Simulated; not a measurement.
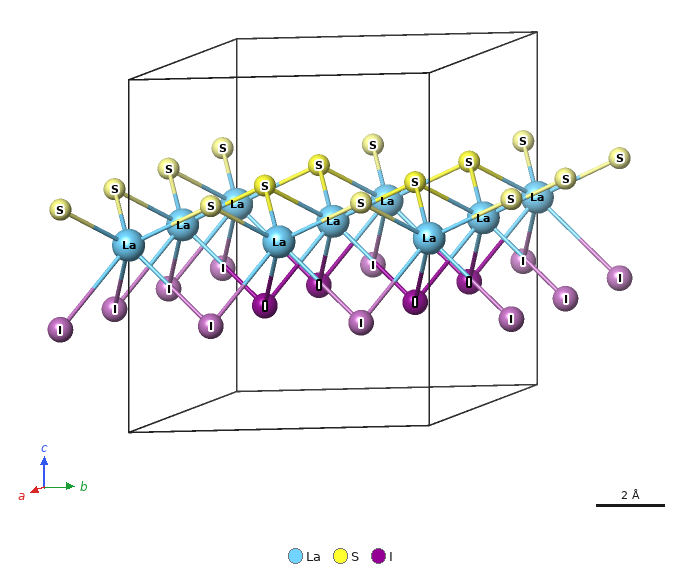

Figure 1. The starting structure (ball-and-stick view of the 2 × 2 repeat of the cell, with the vacuum cut short, seen slightly off an axis; neighbours outside the cell are drawn fainter).

Run report: LaSI, geometry relaxation (part 1 of 2)

The run: geometry relaxation of LaSI (slab, 3 atoms in the cell). Method and program: DFT, PBE, dispersion d3bj, plane waves, PAW, spin-polarised.

**Log**
```
Warning: where an SCF of this run starts from atoms to list the orders of its open shells, La (site 0, from 0) starts with -0.13 μB on its 4f shell and -0.87 μB on its 5d shell, in the place of the -4.00 μB that the deck gives it: its open shells can hold no more by Hund's first rule. To start from spheres of the given moment, type scf.initial_density.shell_occupations: []
Warning: where an SCF of this run starts from atoms to list the orders of its open shells, S (site 1, from 0) starts with 2.00 μB on its 3p shell, in the place of the 4.00 μB that the deck gives it: its open shells can hold no more by Hund's first rule. To start from spheres of the given moment, type scf.initial_density.shell_occupations: []
Warning: output.stress: scf.convergence.dr2_threshold = 1e-7 eV (the SCF's general default) is looser than the 3e-10 eV advised for a printed stress (1e-10 eV for each atom of the cell: 3). What an SCF threshold leaves in a stress goes as its square root, and in the free energy as the threshold itself, and one threshold admits the most on a small cell: of the crystals measured, under no hybrid functional and no lock of the moments, on runs that ended without the residual-converged pass, on stresses that held no estimate of that error, the worst erred by over 100 MPa in a component at 1e-7 eV an atom and by under 5 at 1e-10. Every solve of this run answers to scf.convergence.dr2_threshold, and the tensor of one is reported: a single SCF on the reported geometry and on this run's grids (its basis.xc_grid and basis.ecutrho_ratio typed), with scf.convergence.dr2_threshold at 3e-10 eV or tighter, prints it and tightens no other solve. Else set scf.convergence.dr2_threshold to 3e-10 eV or tighter. The threshold is an SCF's pass mark: one that does not reach it within its budget of iterations ends unconverged, or closes short of it on a stop that the run arms, and scf.convergence.dr2_threshold's page says what that costs each kind of run
Engine: dft, x86_64-unknown-linux-gnu
Pseudopotentials: kind: paw
Pseudopotential: La, paw, valence charge 11, recommended cutoff 420 eV (normal), La.paw
Pseudopotential: S, paw, valence charge 6, recommended cutoff 420 eV (normal), S.paw
Pseudopotential: I, paw, valence charge 17, recommended cutoff 420 eV (normal), I.paw
Functional definition: PBE
  parameter kappa = 0.804
  parameter beta = 0.06672455060314922
  exchange = pbe_x(kappa = kappa, mu = beta*pi^2/3)
  correlation = pbe_c(beta = beta)
Crystal: 3 atoms, lattice volume = 570.168 Å³
Basis set: ecut = 420 eV, 11141 PW (Γ)
Bands: 26, of which v1, the nominal top of the filled ones, is band 17 counted from 1 (16 counted from 0)
Symmetry: 6 space group operations
Space group: P3m1 (ITA 156), of the structure as read, at distance tolerance 8.3e-5 Å
Magnetic group: BNS 156.49 (UNI 1279), of the structure as read, at distance tolerance 8.3e-5 Å
k-points: 7 of 36 (time reversal used)
Non-local potential: La, projectors of the file, l = 0: 3, l = 1: 2, l = 2: 2, l = 3: 3
Non-local potential: S, projectors of the file, l = 0: 2, l = 1: 2, l = 2: 2
Non-local potential: I, projectors of the file, l = 0: 2, l = 1: 2, l = 2: 2, l = 3: 2
PAW form: soft (Blöchl's): semilocal exchange-correlation on the pseudo side does not see the compensation charge
PAW one-centre angular grid: La, 590 points (default); XC on 64 Gauss nodes
PAW one-centre angular grid: S, 110 points (default); XC on 64 Gauss nodes
PAW one-centre angular grid: I, 590 points (default); XC on 64 Gauss nodes
Initial density: superposition of atomic densities (neutral atoms: chi_scale 0, normalization atom)
Starting moments: Σ|m| = 8.5 μB on 3 of 3 sites
Initial wavefunctions: pseudopotential atomic-orbital guess
Functional: x = pbe(κ = 0.804, μ = 0.2195149727645171), c = pbe(β = 0.06672455060314922)
SCF iter   1: F=—  HF=-14667.839309 eV  |F-HF|=—  |Δ(HF+E_count)|=         —  Δρ=1.44e-2 (↑6.49e-3 ↓1.44e-2)  dr2=2.17e0  dr2_m=4.69e-1  M=0.000 μB ∫|m|=0.648 μB  β_m=0.30  ethr=3.10e-3  ⟨swp⟩=11.7  Hψ=2186  notcnv=0
Mixer restart at iter 1: flushing history
preconditioner: auto → Resta (q_TF=auto, 1.705 Å⁻¹)  ε∞=2.7  [insulator: Δε(μ)=1.106 eV  Ē_g=4.158 eV  σ=0.020 eV  W_gap=1.00  n_scr=58 (ndim 8)  ℏωp=5.4 eV  f_vac=0.755  D(μ)=0.00/eV (n_scr^D=0)  ε∞_Penn≈2.7  vacuum switching on, ρ_ref=1.3e-3 e/Å³]
spin=Collinear: Resta preconditioning applied to the charge; magnetization (m = ρ↑ − ρ↓) channel mixes plain (no charge-response kernel on spin).
SCF iter   2: F=—  HF=-14669.258277 eV  |F-HF|=—  |Δ(HF+E_count)|=    1.42e0  Δρ=9.92e-3 (↑5.65e-3 ↓9.92e-3)  dr2=8.03e-1  dr2_m=2.67e-1  M=0.000 μB ∫|m|=0.520 μB  β_m=0.57  ethr=3.10e-3  ⟨swp⟩=2.7  Hψ=685  notcnv=0  defer=16
SCF iter   3: F=—  HF=-14670.423664 eV  |F-HF|=—  |Δ(HF+E_count)|=    1.17e0  Δρ=2.72e-3 (↑2.72e-3 ↓1.89e-3)  dr2=4.07e-2  dr2_m=2.06e-2  M=0.000 μB ∫|m|=0.200 μB  β_m=0.76  ethr=2.36e-3  ⟨swp⟩=3.8  Hψ=772  notcnv=0  defer=17
SCF iter   4: F=—  HF=-14670.508838 eV  |F-HF|=—  |Δ(HF+E_count)|=         —  Δρ=1.22e-3 (↑4.07e-4 ↓1.22e-3)  dr2=3.83e-2  dr2_m=1.50e-3  M=0.000 μB ∫|m|=0.048 μB  β_m=0.76  ethr=1.20e-4  ⟨swp⟩=4.4  Hψ=1012  notcnv=0  defer=18
SCF iter   5: F=—  HF=-14670.510645 eV  |F-HF|=—  |Δ(HF+E_count)|=   1.81e-3  Δρ=4.49e-4 (↑3.52e-4 ↓4.49e-4)  dr2=1.08e-2  dr2_m=8.27e-5  M=0.000 μB ∫|m|=0.008 μB  β_m=0.63  ethr=1.13e-4  ⟨swp⟩=4.0  Hψ=805  notcnv=0  defer=18
SCF iter   6: F=—  HF=-14670.513454 eV  |F-HF|=—  |Δ(HF+E_count)|=   2.81e-3  Δρ=1.33e-4 (↑1.33e-4 ↓1.15e-4)  dr2=6.83e-4  dr2_m=2.05e-5  M=0.000 μB ∫|m|=0.006 μB  β_m=0.81  ethr=3.19e-5  ⟨swp⟩=3.1  Hψ=663  notcnv=0  defer=18
SCF iter   7: F=—  HF=-14670.513735 eV  |F-HF|=—  |Δ(HF+E_count)|=   2.81e-4  Δρ=4.49e-5 (↑4.49e-5 ↓3.37e-5)  dr2=7.12e-5  dr2_m=1.53e-6  M=0.000 μB ∫|m|=0.002 μB  β_m=0.68  ethr=2.01e-6  ⟨swp⟩=3.4  Hψ=799  notcnv=0  defer=18
SCF iter   8: F=—  HF=-14670.513749 eV  |F-HF|=—  |Δ(HF+E_count)|=   1.41e-5  Δρ=1.61e-5 (↑1.61e-5 ↓1.22e-5)  dr2=3.60e-6  dr2_m=1.59e-7  M=0.000 μB ∫|m|=0.000 μB  β_m=0.84  ethr=2.09e-7  ⟨swp⟩=3.4  Hψ=617  notcnv=0  defer=18
SCF iter   9: F=—  HF=-14670.513749 eV  |F-HF|=—  |Δ(HF+E_count)|=   8.61e-8  Δρ=7.77e-6 (↑7.77e-6 ↓6.02e-6)  dr2=2.15e-6  dr2_m=1.99e-8  M=0.000 μB ∫|m|=0.000 μB  β_m=0.73  ethr=1.06e-8  ⟨swp⟩=3.0  Hψ=710  notcnv=0  defer=18
SCF iter  10: F=—  HF=-14670.513749 eV  |F-HF|=—  |Δ(HF+E_count)|=   7.07e-8  Δρ=1.37e-6 (↑1.37e-6 ↓1.12e-6)  dr2=4.83e-8  dr2_m=1.83e-9  M=0.000 μB ∫|m|=0.000 μB  β_m=0.84  ethr=6.32e-9  ⟨swp⟩=3.7  Hψ=716  notcnv=0  defer=18
SCF iter  11: F=-14670.513749 eV  HF=-14670.513749 eV  |F-HF|=1.38e-9  |Δ(HF+E_count)|=   2.76e-8  Δρ=3.57e-7 (↑3.57e-7 ↓2.33e-7)  dr2=1.99e-9  dr2_m=1.74e-10  M=0.000 μB ∫|m|=0.000 μB  ethr=1.42e-10  ⟨swp⟩=14.1  Hψ=1867  notcnv=0
WARN: the starting moments were not kept: the SCF closed with an absolute magnetisation of 1.7e-5 μB, where they sum to 8.5 μB in size (3 sites). That is at most 0.1 of that sum. Measured as dr2_m measures the in/out step, that magnetisation stands 1.8e-11 eV from none, at or under the dr2_threshold of 2.5e-6 eV: it is no larger than a step whose dr2_m would equal this threshold. The system may hold no moment; this SCF shows only that its start led to no more than that. To try another start: raise the starting moments (crystal.atoms[].spin, magnetization.per_species, magnetization.initial_magnetization, or on a non-collinear deck that types none of these the spinor_matrix: blocks that start its atoms; where the total moment is fixed, keep their sum and leave initial_magnetization as it is; typed ones take the place of any that the run laid by itself, positive ones on a crystal's lanthanoids without a Hubbard term where scf.initial_density.shell_occupations: [] is typed) or, if the notice of its spin-set hold's release reads "site moments contracting" or "site moments show no strong build", lengthen the hold (scf.mixing.spin_hold: { on: { confirm: 4 } }). Each may lead to a state that holds a moment. A second SCF, from the converged charge density, with the starting moments and any scf.initial_density.shell_occupations laid on it anew, would have followed, and was not run: the deck does not ask for one (magnetization.retry_lost_moments is false, the default). To let it run, set magnetization.retry_lost_moments: true and run the deck again, where that key's refused combinations let it; where memory then withholds it, that run's warning says so.
SCF 1 converged in 11 iterations: F = -14670.513749 eV  dr2 = 1.99e-9
  greatest PAW one-centre occupation: 0.999 electrons in one spin orbital (limit 2), on the I atom at site 2 (counted from 0), in its partial waves of l = 2
relax step   1: F+E_penalty+E_count = -14670.51374897 eV  Δ(F+E_penalty+E_count) = +0.000e0 eV  max|allowed force component| = 7.637e-1 eV/Å  Δτ_max = 0.0000 Å  (11 SCF iters, dr2 threshold 2.50e-6 eV, accepted)
Initial density: handed on by an earlier stage of this run
Starting moments: Σ|m| = 8.5 μB on 3 of 3 sites; this step starts from the density that it was given
Initial wavefunctions: those handed on with the density
iter 1 solved again at ethr=3.99e-4 eV; its pass at ethr=3.10e-3 eV (dr2=1.36e-1 eV) is discarded
SCF iter   1: F=—  HF=-14670.384488 eV  |F-HF|=—  |Δ(HF+E_count)|=         —  Δρ=4.73e-3 (↑4.20e-3 ↓4.73e-3)  dr2=1.37e-1  dr2_m=1.00e-1  M=0.000 μB ∫|m|=0.230 μB  β_m=0.30  ethr=3.99e-4  ⟨swp⟩=2.8  Hψ=1666  notcnv=0  defer=18
preconditioner: auto → Resta (q_TF=auto, 1.705 Å⁻¹)  ε∞=1.9  [insulator: Δε(μ)=1.903 eV  Ē_g=6.405 eV  σ=0.020 eV  W_gap=1.00  n_scr=58 (ndim 8)  ℏωp=6.2 eV  f_vac=0.768  D(μ)=0.00/eV (n_scr^D=0)  ε∞_Penn≈1.9  vacuum switching on, ρ_ref=3.0e-3 e/Å³]
spin=Collinear: Resta preconditioning applied to the charge; magnetization (m = ρ↑ − ρ↓) channel mixes plain (no charge-response kernel on spin).
SCF iter   2: F=—  HF=-14670.433817 eV  |F-HF|=—  |Δ(HF+E_count)|=   4.93e-2  Δρ=3.35e-3 (↑3.35e-3 ↓3.29e-3)  dr2=1.27e-2  dr2_m=5.60e-2  M=0.000 μB ∫|m|=0.178 μB  β_m=0.45  ethr=3.99e-4  ⟨swp⟩=3.1  Hψ=683  notcnv=0  defer=18
SCF iter   3: F=—  HF=-14670.522563 eV  |F-HF|=—  |Δ(HF+E_count)|=   8.87e-2  Δρ=1.72e-3 (↑1.72e-3 ↓1.65e-3)  dr2=3.88e-3  dr2_m=1.46e-2  M=0.000 μB ∫|m|=0.095 μB  β_m=0.59  ethr=3.73e-5  ⟨swp⟩=3.3  Hψ=891  notcnv=0  defer=18
SCF iter   4: F=—  HF=-14670.551163 eV  |F-HF|=—  |Δ(HF+E_count)|=   2.86e-2  Δρ=2.60e-4 (↑2.17e-4 ↓2.60e-4)  dr2=5.01e-4  dr2_m=2.68e-4  M=0.000 μB ∫|m|=0.015 μB  β_m=0.60  ethr=1.14e-5  ⟨swp⟩=3.3  Hψ=813  notcnv=0  defer=18
SCF iter   5: F=—  HF=-14670.551663 eV  |F-HF|=—  |Δ(HF+E_count)|=   5.00e-4  Δρ=9.46e-5 (↑8.23e-5 ↓9.46e-5)  dr2=5.42e-5  dr2_m=3.56e-5  M=0.000 μB ∫|m|=0.005 μB  β_m=0.63  ethr=1.47e-6  ⟨swp⟩=2.9  Hψ=714  notcnv=0  defer=18
iter 6 did not close the SCF: its close was put off for a magnetic moment that had not settled (scf_convergence_deferred on its scf_iter line)
SCF iter   6: F=-14670.551732 eV  HF=-14670.551728 eV  |F-HF|=4.30e-6  |Δ(HF+E_count)|=   6.47e-5  Δρ=3.51e-5 (↑3.30e-5 ↓3.51e-5)  dr2=4.37e-6  dr2_m=5.22e-6  M=0.000 μB ∫|m|=0.002 μB  β_m=0.70  ethr=1.07e-7  ⟨swp⟩=14.7  Hψ=2375  notcnv=0
iter 7 did not close the SCF: its close was put off for a magnetic moment that had not settled (scf_convergence_deferred on its scf_iter line)
SCF iter   7: F=-14670.551736 eV  HF=-14670.551736 eV  |F-HF|=5.50e-8  |Δ(HF+E_count)|=   7.99e-6  Δρ=5.68e-6 (↑5.62e-6 ↓5.68e-6)  dr2=2.87e-7  dr2_m=1.30e-7  M=0.000 μB ∫|m|=0.000 μB  β_m=0.72  ethr=1.29e-8  ⟨swp⟩=4.5  Hψ=1581  notcnv=0
iter 8 did not close the SCF: its close was put off for a magnetic moment that had not settled (scf_convergence_deferred on its scf_iter line)
SCF iter   8: F=-14670.551736 eV  HF=-14670.551736 eV  |F-HF|=1.93e-8  |Δ(HF+E_count)|=   2.45e-7  Δρ=1.90e-6 (↑1.76e-6 ↓1.90e-6)  dr2=2.11e-8  dr2_m=1.37e-8  M=0.000 μB ∫|m|=0.000 μB  β_m=0.75  ethr=8.45e-10  ⟨swp⟩=2.9  Hψ=1229  notcnv=0
SCF iter   9: F=-14670.551736 eV  HF=-14670.551736 eV  |F-HF|=9.31e-10  |Δ(HF+E_count)|=   3.61e-8  Δρ=4.87e-7 (↑4.87e-7 ↓3.77e-7)  dr2=1.50e-9  dr2_m=8.48e-10  M=0.000 μB ∫|m|=0.000 μB  ethr=6.21e-11  ⟨swp⟩=1.4  Hψ=1221  notcnv=0
the starting moments were not kept: the SCF closed with an absolute magnetisation of 4.0e-5 μB, where they sum to 8.5 μB in size (3 sites). That is at most 0.1 of that sum. Measured as dr2_m measures the in/out step, that magnetisation stands 1.1e-10 eV from none, at or under the dr2_threshold of 3.6e-5 eV: it is no larger than a step whose dr2_m would equal this threshold.
SCF 2 converged in 9 iterations: F = -14670.551736 eV  dr2 = 1.50e-9
relax step   2: F+E_penalty+E_count = -14670.55173623 eV  Δ(F+E_penalty+E_count) = -3.799e-2 eV  max|allowed force component| = 4.755e-1 eV/Å  Δτ_max = 0.1387 Å  (9 SCF iters, dr2 threshold 3.64e-5 eV, accepted)
```

Timing: the run behind this (3 atoms in its input) took 28 s of wall time on 2 threads of Intel Xeon Platinum 8581C (Emerald Rapids), with a peak memory of 0.84 GiB. The command was `dft run input.yaml --threads 2 --pin off --max-ram 5632MiB --backend cpu --events-out ev --progress --plain --runs-dir out`. The host was shared with other jobs. The program was a development build.
